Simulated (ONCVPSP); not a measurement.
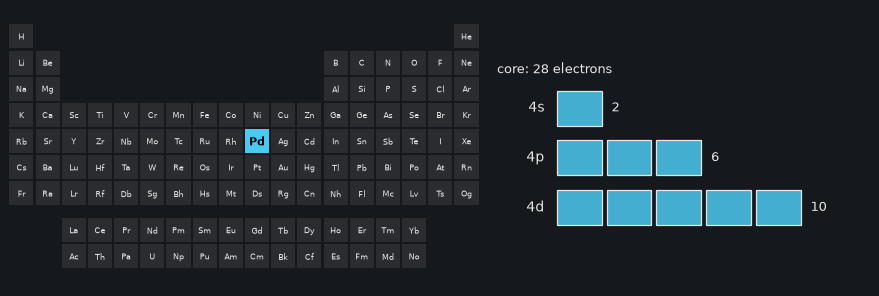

Fig. 1: Left, the place of palladium in the periodic table; right, the valence shells of the reference configuration: a box for each of the 2l + 1 orbitals, shaded by the share of the shell that is filled, with the electron count at the right.

Pseudopotential generation, with input and output: Pd

- system: palladium (Pd, Z = 46), core [Ar] 3d10, reference valence 4s2 4p6 4d10, valence charge 18.
- method: ONCV potential, PBEsol, scalar-relativistic, made with ONCVPSP 4.0.1

### Summary

- outcome: generated, with a ghost state
- cutoffs needed: 113 Ha and 153 Ha (the cutoffs at which the residual kinetic energy of the hardest occupied pseudo-wave falls to 1 and 0.1 mHa per electron)
- ghost test: GHOST(-) flagged for s at -17610.6 eV; GHOST(+) flagged for s at 287.1 eV (flags above 300 eV left out)
- configuration tests: 1 of 4 tests not solved
- largest excitation error among the tests solved: +5.3 meV (all-electron minus pseudo) for 4s2 4p6 4d8
- range over which the phases arctan(r R′/R) at the test radius agree within 0.05 rad (a looser test near the poles than one of phase shifts): s: over the whole range computed; p: up to about 1.7 Ha; d: over the whole range computed; f: not judged, local potential alone
- hardware: 1 CPU thread, shared host
- wall time: 3.1 s

### Remarks

The potential has a bound ghost state, so it can't be used as it stands. The scattering phases part by more than π/2 and stay apart in p from about 4.2 Ha: a level there is either far displaced or one that only the pseudo-atom has. Warnings of the program, in the generation or the tests: wellstate: negative energy specified for n= 5 l= 0; psatom: WARNING lschvkbb convergence error n,l,iter= 3 2 3.

### The input
```
# ATOM AND REFERENCE CONFIGURATION
# atsym  z   nc   nv     iexc    psfile
  Pd 46.00    6    3  -116133      upf
#
#   n    l    f
    1    0    2.00
    2    0    2.00
    2    1    6.00
    3    0    2.00
    3    1    6.00
    3    2   10.00
    4    0    2.00
    4    1    6.00
    4    2   10.00
#
# PSEUDOPOTENTIAL AND OPTIMIZATION
# lmax
    2
#
#   l,   rc,      ep,       ncon, nbas, qcut
    0    1.05    0.00    4    7    4.90
    1    1.15    0.00    3    7    7.30
    2    2.05    0.00    5   10    8.50
#
# LOCAL POTENTIAL
# lloc, lpopt,  rc(5),   dvloc0
    4    5    0.70    6.00
#
# VANDERBILT-KLEINMAN-BYLANDER PROJECTORs
# l, nproj, debl
    0    3    0.25
    1    1    2.50
    2    3    3.80
#
# MODEL CORE CHARGE
# icmod, fcfact, rcfact
    0    0.00    0.00
#
# LOG DERIVATIVE ANALYSIS
# epsh1, epsh2, depsh
   -5.00    5.00    0.04
#
# OUTPUT GRID
# rlmax, drl
    6.00    0.01
#
# TEST CONFIGURATIONS
# ncnf
    4
# nvcnf
#   n    l    f
    3
    4    0    2.00
    4    1    6.00
    4    2    9.00
#
    3
    4    0    2.00
    4    1    6.00
    4    2    8.00
#
    3
    4    0    2.00
    4    1    6.00
    4    2    7.00
#
    3
    4    0    2.00
    4    1    6.00
    4    2    9.50
#
```

Run as:
```bash
oncvpsp.x < Pd.dat > Pd.out
```

### Log (extracts)
```
ONCVPSP  (Optimized Norm-Conservinng Vanderbilt PSeudopotential)
scalar-relativistic version 4.0.1

#   n    l    f        energy (Ha)
    1    0    2.00    -8.8759055E+02
    2    0    2.00    -1.2959549E+02
    2    1    6.00    -1.1621035E+02
    3    0    2.00    -2.3353063E+01
    3    1    6.00    -1.8954168E+01
    3    2   10.00    -1.1961861E+01
    4    0    2.00    -3.1328104E+00
    4    1    6.00    -1.8794005E+00
    4    2   10.00    -1.4885561E-01

Reference configufation results
  iterations    34
  all-electron total energy (Ha)   -5.04343219D+03

Begin loop to  construct optimized pseudo wave functions
and semi-local pseudopoentials for all angular momenta

WARNING wellstate: negative energy specified for n= 5 l=  0
WARNING scattering state with energy  0.25000000
WARNING will be used for the first projector

   Wellstate for l =  0  n =  5
     eigenvalue =   0.2500
     asymptotic potential =   0.7500
     half-point radius =  2.5579

   Wellstate for l =  0  n =  6
     eigenvalue =   0.5000
     asymptotic potential =   1.0000
     half-point radius =  5.8971

Calculating optimized projector #   1

 for l=   0

    Fraction of norm inside rc  0.661058
    Optimizing pswf for qcut=   4.90 a_B^-1,  ecut=  12.01 Ha
    Residual kinetic energy error=  1.93D-01 Ha

    Energy error per electron        Cutoff
         Ha          eV             Ha
         0.01000     0.27211       91.22
         0.00100     0.02721      112.92
         0.00010     0.00272      153.29

Calculating optimized projector #   2

 for l=   0

    Fraction of norm inside rc  0.063815
    Optimizing pswf for qcut=   4.90 a_B^-1,  ecut=  12.01 Ha
    Residual kinetic energy error=  5.18D-02 Ha

    Energy error per electron        Cutoff
         Ha          eV             Ha
         0.01000     0.27211       22.58
         0.00100     0.02721       84.82
         0.00010     0.00272      141.57
         0.00001     0.00027      173.90

Calculating optimized projector #   3

 for l=   0

    Fraction of norm inside rc  0.022570
    Optimizing pswf for qcut=   4.90 a_B^-1,  ecut=  12.01 Ha
    Residual kinetic energy error=  1.98D-02 Ha

    Energy error per electron        Cutoff
         Ha          eV             Ha
         0.01000     0.27211       16.08
         0.00100     0.02721       48.75
         0.00010     0.00272      102.43
         0.00001     0.00027      162.25

Calculating optimized projector #   1

 for l=   1

    Fraction of norm inside rc  0.654243
    Optimizing pswf for qcut=   7.28 a_B^-1,  ecut=  26.53 Ha
    Residual kinetic energy error=  1.60D-03 Ha

    Energy error per electron        Cutoff
         Ha          eV             Ha
         0.01000     0.27211       13.08
         0.00100     0.02721       40.64
         0.00010     0.00272      130.78

   Wellstate for l =  2  n =  7
     eigenvalue =   3.6511
     asymptotic potential =   4.1511
     half-point radius =  3.9282

   Wellstate for l =  2  n =  8
     eigenvalue =   7.4511
     asymptotic potential =   7.9511
     half-point radius =  3.4461

Calculating optimized projector #   1

 for l=   2

    Fraction of norm inside rc  0.781940
    Optimizing pswf for qcut=   8.50 a_B^-1,  ecut=  36.14 Ha
    Residual kinetic energy error=  1.60D-07 Ha

    Energy error per electron        Cutoff
         Ha          eV             Ha
         0.01000     0.27211       19.19
         0.00100     0.02721       24.18
         0.00010     0.00272       28.16
         0.00001     0.00027       31.37

Calculating optimized projector #   2

 for l=   2

    Fraction of norm inside rc  0.159863
    Optimizing pswf for qcut=   8.50 a_B^-1,  ecut=  36.14 Ha
    Residual kinetic energy error=  2.93D-06 Ha

    Energy error per electron        Cutoff
         Ha          eV             Ha
         0.01000     0.27211       21.13
         0.00100     0.02721       26.57
         0.00010     0.00272       30.81
         0.00001     0.00027       34.37

Calculating optimized projector #   3

 for l=   2

    Fraction of norm inside rc  0.120589
    Optimizing pswf for qcut=   8.50 a_B^-1,  ecut=  36.14 Ha
    Residual kinetic energy error=  2.80D-05 Ha

    Energy error per electron        Cutoff
         Ha          eV             Ha
         0.01000     0.27211       25.77
         0.00100     0.02721       30.32
         0.00010     0.00272       34.17
         0.00001     0.00027       45.49

Construct Vanderbilt / Kleinmman-Bylander projectors

B matrix Hermiticity error, ll=   0
   1   2    6.0608E-04
   1   3   -3.9361E-04
   2   3    1.0914E-05

  Orthonormal projector coefficients -7.8136E+02  3.2210E+01  1.0950E+01

B matrix Hermiticity error, ll=   2
   1   2    2.6980E-04
   1   3   -4.5105E-04
   2   3    2.6905E-04

  Orthonormal projector coefficients  7.1090E+00 -3.6546E+00 -4.3941E-01

Pseudoatom total energy -127.160023

Diagnostic tests using Vanderbilt-Kleinman-Bylander pseudopotentials
  1 or more projectors used as specified by nproj input data

   l    rcore       rmatch      e in        delta e   norm test  slope test

   0   1.0513254   1.0832460  -3.1328104  -0.0000602   1.0002160   1.0002564
   0   1.0513254   1.0832460   0.2500000  -0.0000135   1.0005527   1.0005527
   0   1.0513254   1.0832460   0.5000000  -0.0000119   1.0005728   1.0005728

   1   1.1500240   1.1849412  -1.8794005   0.0001375   0.9999945   1.0001479

   2   2.0545230   2.1169028  -0.1488556  -0.0000021   1.0000517   1.0000545
   2   2.0545230   2.1169028   3.6511444   0.0000219   1.0002334   1.0002334
   2   2.0545230   2.1169028   7.4511444   0.0001637   1.0002570   1.0002570

 Testing for bound ghosts
   n   l    E NL Schr. Eq   E Basis Diag.   E Cutoff

       0                     -647.175828    237.12  WARNING - GHOST(-)
   1   0       -3.132871       -3.132537    237.12

   2   1       -1.879263       -1.878596    116.71

   3   2       -0.148858       -0.147815    160.62

 Testing for highly-localized positive-energy ghosts
       l    <radius>/rc     E Basis Diag.   E Cutoff

       0        0.275860       10.552393    237.12  WARNING - GHOST(+)

       0        0.567339       97.085191    237.12  WARNING - GHOST(+)

Test configuration 0

   n   l     f        eae           eps        diff
   1   0  2.0000 -887.59054673
   2   0  2.0000 -129.59548749
   2   1  6.0000 -116.21034988
   3   0  2.0000  -23.35306270
   3   1  6.0000  -18.95416847
   3   2 10.0000  -11.96186137
   4   0  2.0000   -3.13281044   -3.13287068   -6.02D-05
   4   1  6.0000   -1.87940045   -1.87926293    1.38D-04
   4   2 10.0000   -0.14885561   -0.14885771   -2.10D-06

    Total energies and differences
      AE_ref= -5.04343219D+03  AE_tst= -5.04343219D+03  dif=  0.00D+00
      PS_ref= -1.27160023D+02  PS_tst= -1.27160023D+02  dif= -6.39D-13
      PSP excitation error=  6.39D-13

Test configuration 1

   n   l     f        eae           eps        diff
   1   0  2.0000 -888.00707260
   2   0  2.0000 -130.01410424
   2   1  6.0000 -116.62875534
   3   0  2.0000  -23.77212804
   3   1  6.0000  -19.37323492
   3   2 10.0000  -12.38100870
   4   0  2.0000   -3.54989003   -3.54959725    2.93D-04
   4   1  6.0000   -2.29351927   -2.29316140    3.58D-04
   4   2  9.0000   -0.53720942   -0.53715187    5.76D-05

    Total energies and differences
      AE_ref= -5.04343219D+03  AE_tst= -5.04309701D+03  dif=  3.35D-01
      PS_ref= -1.27160023D+02  PS_tst= -1.26824863D+02  dif=  3.35D-01
      PSP excitation error=  1.57D-05

Test configuration 2

   n   l     f        eae           eps        diff
   1   0  2.0000 -888.52351616
   2   0  2.0000 -130.53469542
   2   1  6.0000 -117.14904247
   3   0  2.0000  -24.29043766
   3   1  6.0000  -19.89154434
   3   2 10.0000  -12.89981102
   4   0  2.0000   -4.05659057   -4.05541286    1.18D-03
   4   1  6.0000   -2.79408141   -2.79314398    9.37D-04
   4   2  8.0000   -1.00399186   -1.00348916    5.03D-04

    Total energies and differences
      AE_ref= -5.04343219D+03  AE_tst= -5.04233197D+03  dif=  1.10D+00
      PS_ref= -1.27160023D+02  PS_tst= -1.26059995D+02  dif=  1.10D+00
      PSP excitation error=  1.95D-04

Test configuration 3

psatom: WARNING lschvkbb convergence error n,l,iter=   3   2   3
ea(ii),et,emin,emax -1.488577E-01 -1.637435E-01 -1.637435E-01 -1.637435E-01
run_config: WARNING for fully non-local PS atom, stg. 1
 WARNING no output for configuration 4

Test configuration 4

   n   l     f        eae           eps        diff
   1   0  2.0000 -887.78432009
   2   0  2.0000 -129.79004149
   2   1  6.0000 -116.40481366
   3   0  2.0000  -23.54809633
   3   1  6.0000  -19.14920277
   3   2 10.0000  -12.15689317
   4   0  2.0000   -3.32784958   -3.32777708    7.25D-05
   4   1  6.0000   -2.07336208   -2.07313839    2.24D-04
   4   2  9.5000   -0.33127414   -0.33126782    6.32D-06

    Total energies and differences
      AE_ref= -5.04343219D+03  AE_tst= -5.04331326D+03  dif=  1.19D-01
      PS_ref= -1.27160023D+02  PS_tst= -1.27041098D+02  dif=  1.19D-01
      PSP excitation error=  6.47D-06
```

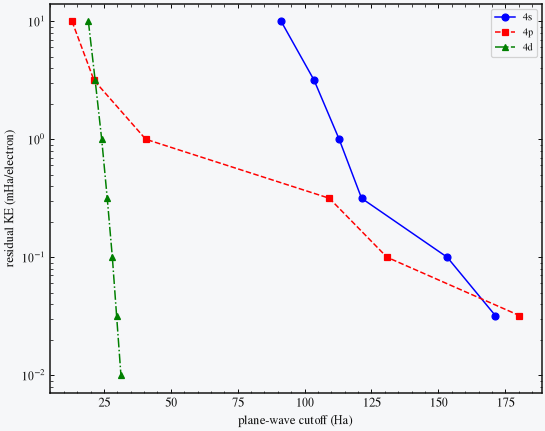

Fig. 2: Residual kinetic energy of the pseudo-waves (the first of each channel, and further valence shells) beyond the plane-wave cutoff, as the generator prints it.

- Hardest wave at 1 mHa per electron: 4s, with rc = 1.05 bohr and qcut = 4.9 1/bohr. The optimisation minimises, but can't always remove, the kinetic energy above qcut²/2 = 12.0 Ha, and a larger rc would as a rule soften the wave at some cost in transferability.
- Cutoffs for the occupied states: 113 Ha for 1 mHa and 153 Ha for 0.1 mHa per electron. The first is set by 4s.
- Cutoffs for 1 mHa per electron: 4s: 113 Ha; 4p: 41 Ha; 4d: 24 Ha. The potential isn't sound: its ghost test gives GHOST(-) flagged for s at -17610.6 eV; GHOST(+) flagged for s at 287.1 eV (flags above 300 eV left out).

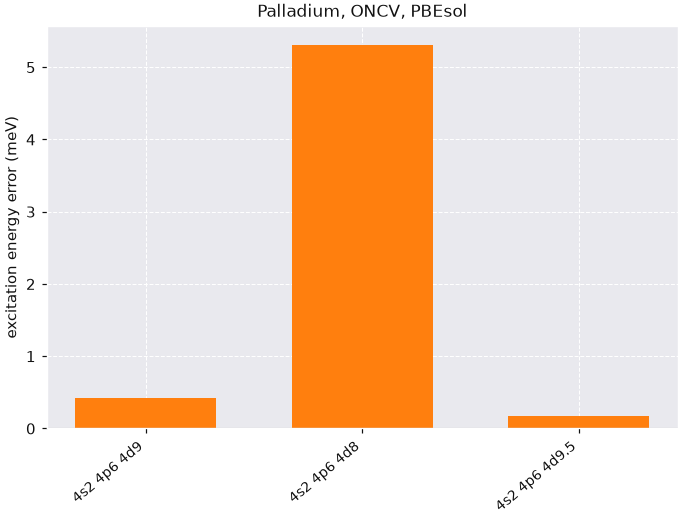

Fig. 3: Errors, all-electron minus pseudo, of the energies of valence configurations relative to the unpolarised reference 4s2 4p6 4d10. Not all tests gave a result: 1 of 4 tests not solved.

- Worst configuration: 4s2 4p6 4d8 (charge +2): the error is +5.3 meV on an all-electron energy of +29.94 eV relative to the reference, or 0.018 %.
- Errors in meV: 4s2 4p6 4d9: +0.4; 4s2 4p6 4d8: +5.3; 4s2 4p6 4d9.5: +0.2.
- Configurations within 10 meV and within 50 meV: 3 and 3 of 3.

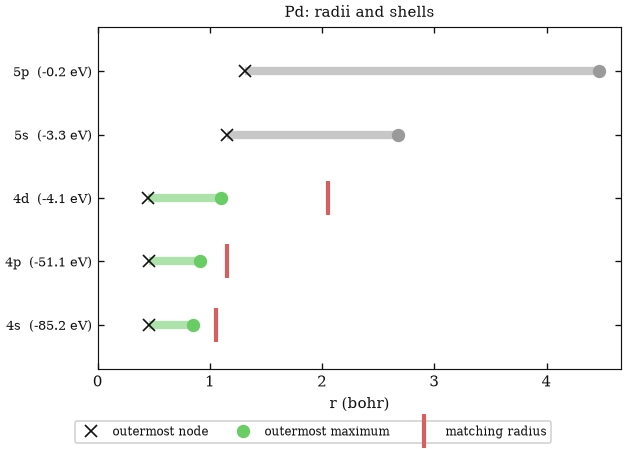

Fig. 4: Outer shells of the all-electron reference atom: each bar runs from the outermost node (or the nucleus) to the outermost maximum of u(r); the tick is the radius chosen for the pseudo-wave. Shells without a tick have no pseudo-wave of their own. Levels, nodes and maxima are from ld1.x, scalar-relativistic.

- Radii against the shells: 4s: 1.05 bohr, outside the maximum; 4p: 1.15 bohr, outside the maximum; 4d: 2.05 bohr, outside the maximum.

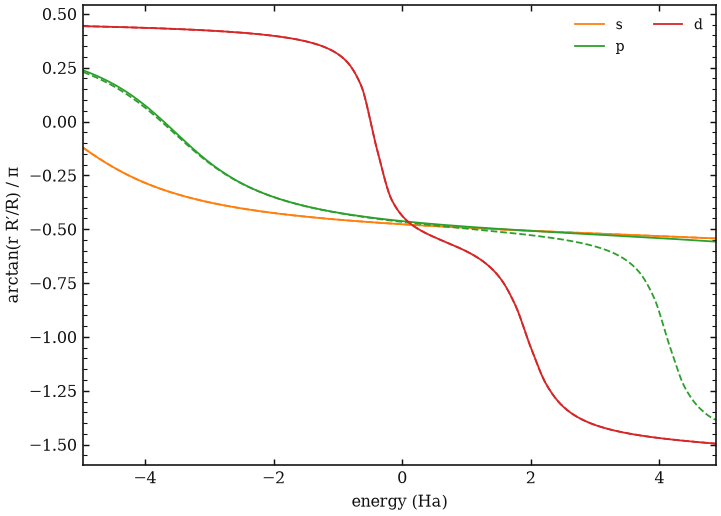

Fig. 5: Unwrapped phase arctan(r R′/R) in units of π against energy, all-electron (solid) and pseudo (dashed); the pseudo phase is matched to the all-electron one at the reference energy. Here R(r) is the radial function. Not drawn: f: not judged.

- Range over which the phases agree within 0.05 rad: s: over the whole range drawn; p: up to about 1.7 Ha; d: over the whole range drawn.
- Poles, where the radial function vanishes at the test radius: s: all-electron at 1.5 Ha, pseudo at 1.5 Ha; p: all-electron at 1.6 Ha, pseudo at 1.1 Ha; d: all-electron at 0.3 Ha, pseudo at 0.3 Ha.
- Ghost states: Going away from the reference energies, the phases part by more than π/2 in: p at about 4.2 Ha (above its reference energy, pseudo phase lower). Such a step is either a state that only one of the two atoms has or an ordinary level shifted in energy. The separate test gives: GHOST(-) flagged for s at -17610.6 eV; GHOST(+) flagged for s at 287.1 eV (flags above 300 eV left out). The bound ghosts lie below the range of the plot.

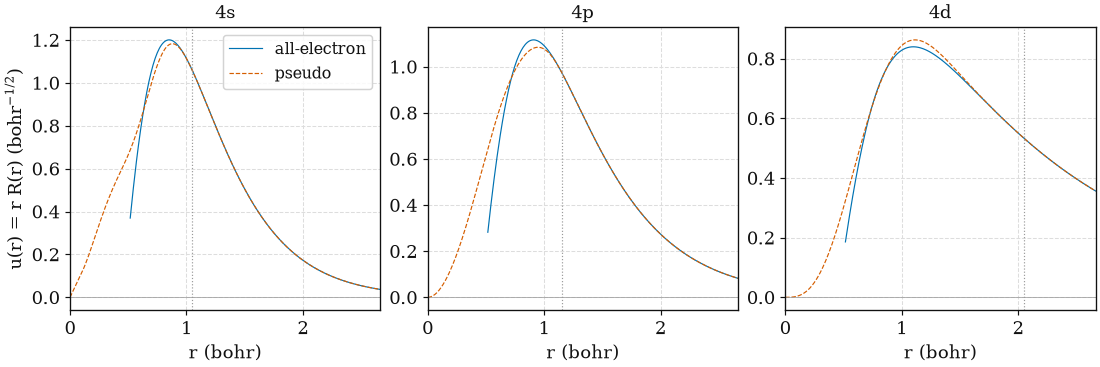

Fig. 6: All-electron valence functions (solid) with their pseudo partners (dashed). Dotted lines mark the matching radii. The innermost oscillations of some all-electron curves aren't drawn. Pseudo-waves: 4s has no node; 4p has no node; 4d has no node.
